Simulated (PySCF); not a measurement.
## NMR shielding calculation, with input and output: C3H5F

- system: C3H5F
- method: GIAO B3LYP/pcSseg-1 NMR shielding, non-relativistic, gas phase (PySCF 2.14.0)

The geometry comes from this level: GFN2-xTB, MD frame at 3975 fs, 200 K. Figures and captions count atoms from 1; the log counts them from 0 in places.

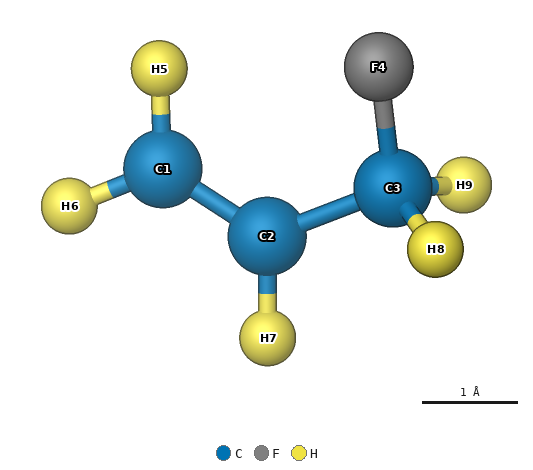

Figure 1. The structure as given in the input (ball-and-stick view, seen at a tilt; atoms are numbered from 1 in the order of the input). Bond lengths as drawn: C–C 1.32 to 1.49 Å, C–F 1.37 Å and C–H 1.07 to 1.16 Å.

Results in brief

```json
{"quantity": "outcome", "value": "converged"}
{"quantity": "total energy", "value": "−217.117794 hartree"}
{"quantity": "HOMO", "value": "−7.50 eV"}
{"quantity": "LUMO", "value": "−0.07 eV"}
{"quantity": "dipole moment", "value": "1.66 D"}
{"quantity": "isotropic shielding, C", "value": "42.0 to 89.9 ppm"}
{"quantity": "isotropic shielding, F", "value": "416.3 ppm"}
{"quantity": "isotropic shielding, H", "value": "25.4 to 26.3 ppm"}
{"quantity": "hardware", "value": "1 CPU thread, shared host"}
{"quantity": "wall time", "value": "2.7 s"}
{"quantity": "peak memory", "value": "0.45 GiB"}
```

The input
```
{"job": {"kind": "nmr", "xc": "B3LYP", "basis": "pcSseg-1", "pop": false}, "charge": 0, "multiplicity": 1}
C      1.007339     0.603722    -1.540331
C      0.661716    -0.552717    -1.014068
C      0.365591    -1.809248    -1.764496
F      0.746144    -1.657621    -3.076778
H      1.082690     0.762091    -2.595627
H      1.333267     1.478039    -0.988972
H      0.595323    -0.681701     0.061728
H      0.949910    -2.724181    -1.346433
H     -0.705899    -2.064160    -1.744399
```

The first line tells a small driver script what to run in PySCF; the rest is the geometry in Å.

Command:
```bash
OMP_NUM_THREADS=1 python <driver script> task.json out
```

Output
```
coarse grid: 7448 points
cycle   1  E = -217.0283472998  dE =  3.046e-01  |g| = 5.321e-01  |ddm| = 2.486e+00
cycle   2  E = -216.9774328154  dE =  5.091e-02  |g| = 7.818e-01  |ddm| = 9.344e-01
cycle   3  E = -217.0799438509  dE = -1.025e-01  |g| = 8.404e-02  |ddm| = 5.766e-01
cycle   4  E = -217.0813177123  dE = -1.374e-03  |g| = 3.421e-02  |ddm| = 8.202e-02
cycle   5  E = -217.0815856426  dE = -2.679e-04  |g| = 1.056e-02  |ddm| = 2.920e-02
cycle   6  E = -217.0816097780  dE = -2.414e-05  |g| = 2.961e-03  |ddm| = 8.899e-03
cycle   7  E = -217.0816118335  dE = -2.056e-06  |g| = 2.261e-04  |ddm| = 2.332e-03
final grid: 72088 points
cycle   8  E = -217.1177879819  dE = -1.881e-05  |g| = 5.352e-03  |ddm| = 1.248e-02
cycle   9  E = -217.1177838229  dE =  4.159e-06  |g| = 7.379e-03  |ddm| = 8.219e-03
cycle  10  E = -217.1177939130  dE = -1.009e-05  |g| = 7.257e-04  |ddm| = 4.776e-03
cycle  11  E = -217.1177940051  dE = -9.205e-08  |g| = 1.600e-04  |ddm| = 6.030e-04
cycle  12  E = -217.1177940093  dE = -4.193e-09  |g| = 8.717e-05  |ddm| = 1.695e-04
cycle  13  E = -217.1177940112  dE = -1.915e-09  |g| = 1.434e-05  |ddm| = 7.322e-05
cycle  14  E = -217.1177940112  dE = -4.422e-11  |g| = 2.593e-06  |ddm| = 1.277e-05
```

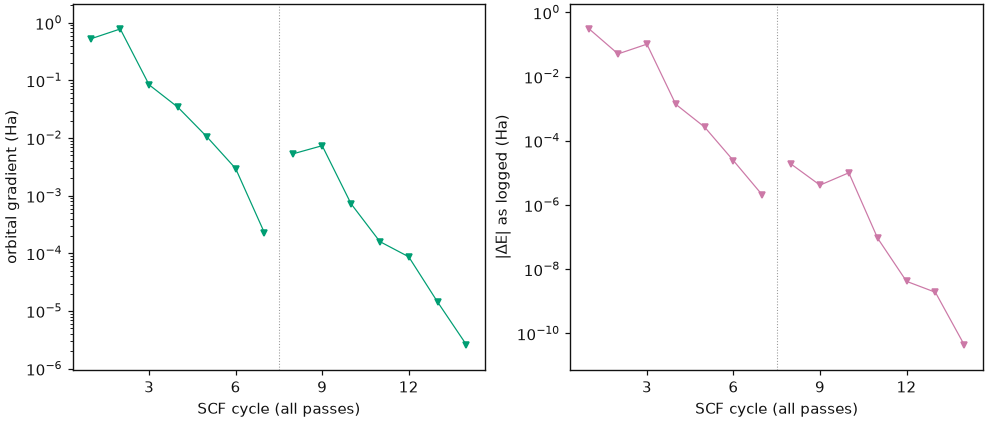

Figure 2. Convergence of the self-consistent field: orbital gradient and size of the energy change against the SCF cycle. The dotted line marks the change from a coarse to the final integration grid. The first 7 cycles use a coarse grid, the final grid takes over at cycle 8, and the field converges after 14 cycles in all.

```
converged SCF energy = -217.1177940112

GIAO shielding tensors (ppm)
atom      isotropic    diamagn.    paramagn.     s11        s22        s33       span
  0 C       63.195     251.410    -188.214    -46.734     58.904    177.417    224.151
  1 C       41.954     256.619    -214.664    -70.619     52.003    144.479    215.098
  2 C       89.865     241.081    -151.216     64.375     67.543    137.677     73.302
  3 F      416.281     468.151     -51.870    389.052    418.081    441.710     52.658
  4 H       26.347      29.655      -3.307     23.937     25.250     29.855      5.919
  5 H       26.190      31.641      -5.451     24.244     25.845     28.481      4.237
  6 H       25.961      34.455      -8.494     24.888     25.296     27.699      2.812
  7 H       25.393      25.254       0.139     21.668     24.847     29.664      7.995
  8 H       26.178      27.804      -1.626     23.001     25.659     29.874      6.873
```

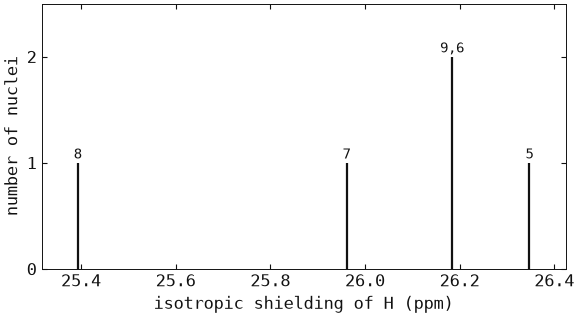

Figure 3. Isotropic shieldings of the hydrogen nuclei in this fixed geometry, labelled by atom number; shielding grows to the right, so chemical shift grows to the left. The least shielded is H8 (25.4 ppm), the most shielded H5 (26.3 ppm).

Hardware: one thread of Intel Xeon 6985P-C. The machine was shared with other jobs.
